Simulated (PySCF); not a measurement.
# Run report: C2H6O2Si, geometry relaxation

- system: C2H6O2Si, SMILES CO[Si]OC
- method: PBE0-D3(BJ)/def2-SVP geometry optimisation, gas phase (PySCF 2.14.0)

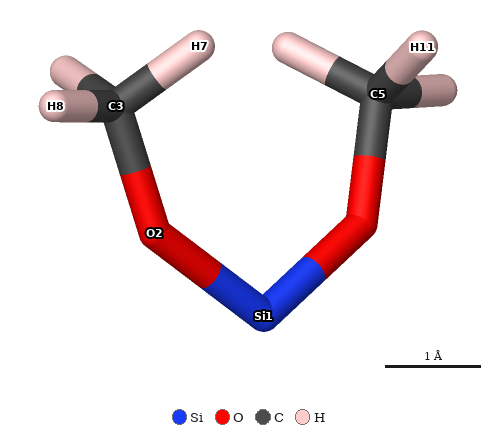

Figure 1. The structure as given in the input (stick view, seen at a tilt; atoms are numbered from 1 in the order of the input).

**Input**
```
{"job": {"xc": "PBE0", "basis": "def2-SVP", "d3": "d3bj", "grid": 2, "kind": "geom", "shake": 0.01}, "charge": 0, "multiplicity": 1}
Si     0.930463    -0.573199     1.686163
O     -0.705779    -0.498721     1.501474
C     -1.686178    -0.165873     0.538589
O      1.727699    -0.104446     0.330334
C      1.430191     0.296899    -0.988256
H     -1.767046    -0.962166    -0.191143
H     -1.402086     0.762971     0.029289
H     -2.606925    -0.029359     1.053784
H      2.350367     0.203004    -1.538546
H      0.646827    -0.307421    -1.427173
H      1.115155     1.349810    -0.984217
```

The first line tells a small driver script what to run in PySCF; the rest is the geometry in Å.

Launch command:
```bash
OMP_NUM_THREADS=1 python <driver script> task.json out
```

**Log**
```
step   0  E = -519.14331064  max force = 0.034336
step   1  E = -519.14759298  max force = 0.008644
step   2  E = -519.14782999  max force = 0.003350
step   3  E = -519.14791962  max force = 0.000645
step   4  E = -519.14792357  max force = 0.000197
optimisation converged
```

**Trajectory as extended XYZ (Å, eV, eV/Å), 5 frames, from step=0 to step=4**
```
11
Properties=species:S:1:pos:R:3:forces:R:3 step=0 energy=-14126.60903
Si    0.9305   -0.5732    1.6862    0.4091  -0.3976   1.2402
O    -0.7058   -0.4987    1.5015   -0.4730   0.0691  -0.4584
C    -1.6862   -0.1659    0.5386    1.7657   0.1487   0.2613
O     1.7277   -0.1045    0.3303   -0.1913   0.1554  -0.6818
C     1.4302    0.2969   -0.9883    0.0987   0.3955   1.2291
H    -1.7671   -0.9622   -0.1911   -0.2378  -0.4281  -0.4763
H    -1.4021    0.7630    0.0293   -0.1751   0.1736  -0.2075
H    -2.6069   -0.0294    1.0538   -1.2569   0.1697   0.4431
H     2.3504    0.2030   -1.5386    0.5229  -0.0226  -0.7676
H     0.6468   -0.3074   -1.4272   -0.4229  -0.3817  -0.3891
H     1.1152    1.3498   -0.9842   -0.0393   0.1180  -0.1930
11
Properties=species:S:1:pos:R:3:forces:R:3 step=1 energy=-14126.72555
Si    0.9184   -0.6115    1.7687   -0.2207   0.1583  -0.4445
O    -0.7289   -0.5101    1.4820    0.4238  -0.1054   0.2760
C    -1.6295   -0.1343    0.4916   -0.3219  -0.0112  -0.1064
O     1.6496   -0.1187    0.3427   -0.0226  -0.1190   0.4139
C     1.3039    0.2877   -0.9444    0.0436  -0.0512  -0.2508
H    -1.7439   -0.9247   -0.2735    0.0328   0.0486   0.0324
H    -1.3446    0.8005   -0.0198    0.0376  -0.0028   0.0099
H    -2.6218    0.0233    0.9492    0.0444   0.0080  -0.0408
H     2.1883    0.2049   -1.6001   -0.0509   0.0134   0.0389
H     0.5032   -0.3337   -1.3869    0.0490   0.0576   0.0536
H     0.9744    1.3407   -0.9639   -0.0153   0.0036   0.0177
11
Properties=species:S:1:pos:R:3:forces:R:3 step=2 energy=-14126.73200
Si    0.9041   -0.5995    1.7396   -0.0258   0.0273  -0.0696
O    -0.7437   -0.5181    1.4853    0.1723  -0.0110   0.0214
C    -1.6781   -0.1380    0.5209   -0.0848   0.0081  -0.0773
O     1.6609   -0.1084    0.3338   -0.1078  -0.0562   0.1477
C     1.3528    0.2869   -0.9694    0.0027   0.0334  -0.0874
H    -1.7906   -0.9117   -0.2588    0.0195   0.0043   0.0104
H    -1.4116    0.8106    0.0250    0.0246   0.0075  -0.0068
H    -2.6634   -0.0027    0.9969    0.0349  -0.0038   0.0132
H     2.2563    0.2132   -1.5966   -0.0089  -0.0024   0.0225
H     0.5730   -0.3435   -1.4297   -0.0202  -0.0041   0.0196
H     1.0095    1.3355   -1.0015   -0.0065  -0.0031   0.0062
11
Properties=species:S:1:pos:R:3:forces:R:3 step=3 energy=-14126.73444
Si    0.9085   -0.6008    1.7470    0.0087   0.0026  -0.0035
O    -0.7340   -0.5145    1.4864   -0.0004  -0.0139   0.0053
C    -1.6594   -0.1405    0.5082    0.0007   0.0291  -0.0332
O     1.6539   -0.1144    0.3383   -0.0136   0.0000   0.0189
C     1.3319    0.2898   -0.9603   -0.0124   0.0123  -0.0207
H    -1.7710   -0.9250   -0.2599    0.0041  -0.0079   0.0057
H    -1.3761    0.7972    0.0002   -0.0055  -0.0064   0.0024
H    -2.6452    0.0124    0.9756    0.0127  -0.0039   0.0150
H     2.2240    0.2048   -1.6008    0.0057  -0.0045   0.0085
H     0.5344   -0.3278   -1.4067   -0.0049  -0.0041  -0.0019
H     1.0022    1.3430   -0.9826    0.0051  -0.0033   0.0034
11
Properties=species:S:1:pos:R:3:forces:R:3 step=4 energy=-14126.73455
Si    0.9090   -0.6003    1.7474    0.0090   0.0004   0.0003
O    -0.7330   -0.5143    1.4864    0.0011  -0.0076   0.0022
C    -1.6577   -0.1412    0.5070   -0.0065   0.0046  -0.0024
O     1.6521   -0.1144    0.3380   -0.0101   0.0067   0.0045
C     1.3297    0.2912   -0.9605    0.0055  -0.0011  -0.0073
H    -1.7704   -0.9288   -0.2578   -0.0006  -0.0011   0.0017
H    -1.3752    0.7950   -0.0038    0.0022  -0.0021   0.0022
H    -2.6417    0.0128    0.9775   -0.0019   0.0016  -0.0021
H     2.2220    0.2016   -1.6001   -0.0006  -0.0007  -0.0026
H     0.5293   -0.3232   -1.4064   -0.0001  -0.0001   0.0020
H     1.0053    1.3458   -0.9821    0.0019  -0.0006   0.0015
```

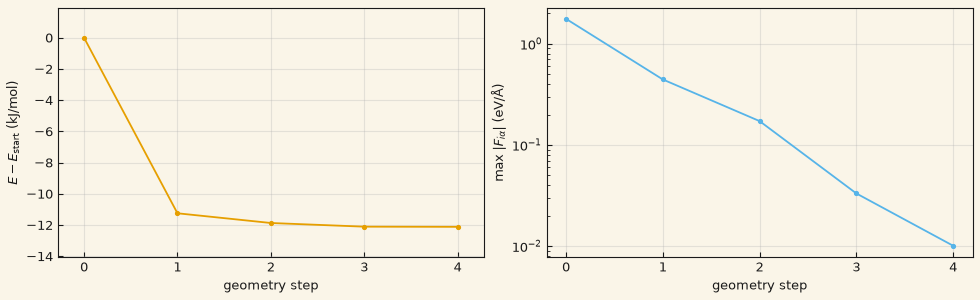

Figure 2. Progress of the relaxation, step by step (steps are counted from 0).

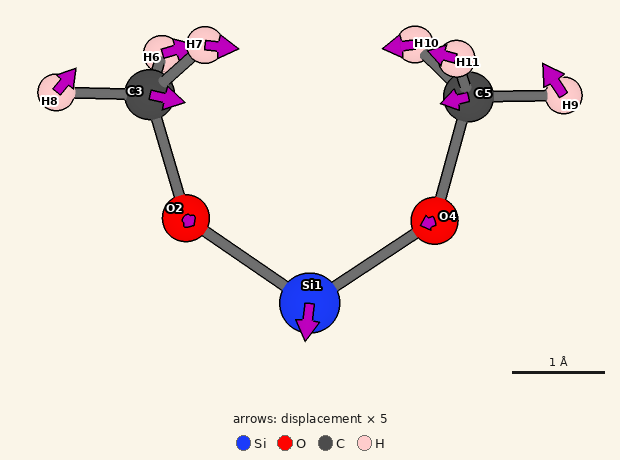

Figure 3. The starting structure with the displacements as pink arrows, magnified 5 times (ball-and-stick view, seen at a tilt). The two geometries are laid on each other by the best rigid fit. After 4 geometry steps the energy has fallen by 12.1 kJ/mol. Largest force component: 1.8 eV/Å at the start, 0.01 eV/Å at the end. The largest move after the best rigid fit is that of Si1, 0.088 Å. By element the largest moves are Si 0.088 Å, H 0.087 Å, C 0.083 Å, O 0.036 Å. Among the contacts that change: C3–H8 1.064 → 1.102 Å, Si1–O4 1.641 → 1.666 Å, C3–H6 1.083 → 1.104 Å, Si1–O2 1.648 → 1.665 Å. Among the angles that change: O2–Si1–O4 112.1° → 107.0°, O4–C5–H9 105.8° → 109.2°, H9–C5–H10 111.3° → 107.9°. (Atoms are counted from 1 in the order of the input.)

**Key numbers**

| quantity | value |
| --- | --- |
| outcome | converged |
| total energy | −519.147924 hartree |
| dipole moment | 3.07 D |
| point group | C2 |
| hardware | 1 CPU thread, shared host |
| wall time | 24 s |
| peak memory | 0.55 GiB |

Hardware: one thread of Arm Neoverse V2. The machine was shared with other jobs.
